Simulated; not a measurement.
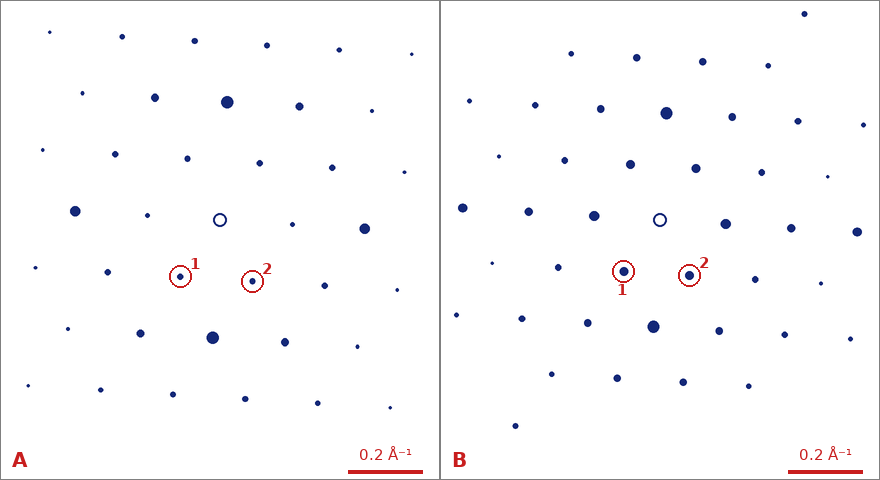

Kinematic electron diffraction patterns (120 kV, B = 0.5 Å², same scale) along [011] of the run's own cell, for the start and the end of one relaxation of Ca3Ag2Cl7 with the program, DFT, PAW plane waves, r2scan. k mesh 5×5×5. The start is a generated model structure, and the relaxation ends in the nearest stationary point of its symmetry, not necessarily the ground state. Spot 1 is -1 0 0 and spot 2 is -1 -1 1 in both.

Start structure:

```
Ca Cl Ag
1.0
     3.10634    5.38033    0.00000
    -3.10634    5.38033    0.00000
     0.00000   -3.58689    9.88155
Ca Cl Ag
3 7 2
Direct
  0.14290 0.14290 0.42870
  0.85710 0.85710 0.57130
  0.00000 0.00000 0.00000
  0.58100 0.58100 0.25400
  0.09200 0.58100 0.25400
  0.58100 0.09200 0.25400
  0.90800 0.41900 0.74600
  0.41900 0.41900 0.74600
  0.41900 0.90800 0.74600
  0.50000 0.50000 0.50000
  0.33560 0.33560 0.00680
  0.66440 0.66440 0.99320
```

**Which pattern belongs to the start structure, and which to the relaxed one?**

A is the start: its cell gives d(1) = 5.294 Å, d(2) = 5.294 Å and an angle of 63.1°. B is the relaxed structure, with d(1) = 5.833 Å (+10.2 %), d(2) = 5.833 Å (+10.2 %) and 63.2°.

**Name reflections whose intensity changes strongly on relaxation.**

0 1 -1 goes from 1.5 to 47 % of the strongest spot; 1 1 -1 goes from 5.1 to 24 % of the strongest spot; 3 1 -1 goes from 4.9 to 13 % of the strongest spot.

**Summarise the relaxation behind the change.**

The volume changed by +32.8 % to 36.56 Å³ an atom; with the mean shift removed, the atoms moved by up to 2.73 Å relative to the cell (Ca most); the space group stayed R-3m (No. 166); the free energy fell by 550 meV an atom. Relaxed cell: a = 6.847 Å, b = 6.847 Å, c = 11.507 Å, α = 107.31°, β = 107.31°, γ = 60.00°.

The run behind this (12 atoms in its input) took 17 min of wall time on 2 threads of Arm Neoverse V2, with a peak memory of 1.9 GiB. The command was `dft run input.yaml --threads 2 --pin off --max-ram 2560MiB --backend cpu --events-out ev --progress --plain --runs-dir out`. The host was shared, so the time is rough. The program was a development build.
